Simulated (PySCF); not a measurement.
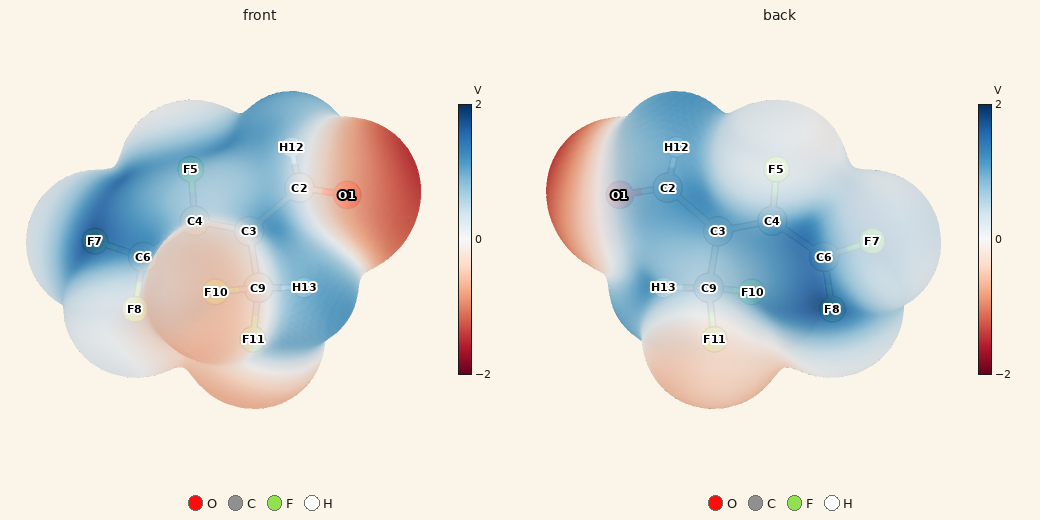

Figure. C₅H₂F₅O (doublet). The molecular electrostatic potential painted on the density surface at 0.002 e/bohr³, seen from the front and from behind; red is negative and blue positive.

Geometry: GFN2-xTB.

These are results of PySCF, UKS B3LYP, pcH-1 on C F H O, non-relativistic, mean-field spin-orbit, GIAO, not measurements.

| atom | x (Å) | y (Å) | z (Å) |
| --- | --- | --- | --- |
| O | -1.9172 | 2.1098 | -0.1645 |
| C | -0.7687 | 1.8054 | 0.0639 |
| C | -0.2732 | 0.4397 | -0.0044 |
| C | 1.0627 | 0.1388 | 0.2653 |
| F | 1.8762 | 1.1560 | 0.5932 |
| C | 1.6921 | -1.0861 | 0.2440 |
| F | 2.9681 | -1.2196 | 0.5212 |
| F | 1.1412 | -2.2331 | -0.0411 |
| C | -1.2643 | -0.6272 | -0.3787 |
| F | -0.8819 | -1.2814 | -1.5037 |
| F | -1.3656 | -1.5676 | 0.5935 |
| H | -0.0137 | 2.5558 | 0.3423 |
| H | -2.2600 | -0.1899 | -0.5487 |

Question: Describe the electrostatic potential map.

Answer: The most negative region (about −1.4 V) lies over O1, the most positive (about +1.7 V) over the π face of C6. O1 is a likely acceptor of a hydrogen bond.

The PySCF run behind this (13 atoms in its input) took 97 s on one thread of Arm Neoverse V2, with a peak memory of 1.1 GiB. The host was shared, so the time is rough.
